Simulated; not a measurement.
Atomic radium (Ra) in the configuration [Xe] 4f14 5d10 6s1 6p6 6d1 7s2. Computed with the in-house radial solver: scalar-relativistic Kohn-Sham, PBE, spin-unpolarised, spherical densities, point nucleus.

Wanted: the number of electrons inside radius r (solid) and the radial density 4πr²ρ (dashed).

The count levels off at 88 electrons. Half of them lie within 0.353 bohr, 90 % within 1.56 bohr and 99 % within 4.85 bohr. The radial density has minima at 0.0185, 0.0798 and 0.224 bohr, where the count stands at 1.8, 10.9 and 30.1; these part the shells that the density resolves.

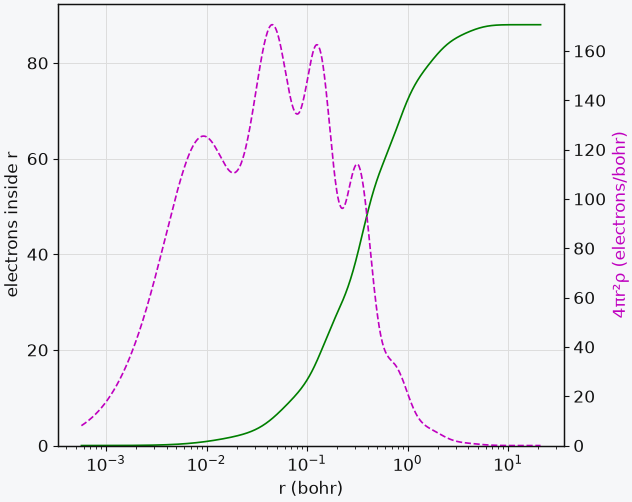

The run behind this needed 0.26 s of wall time on one thread (processor not recorded).
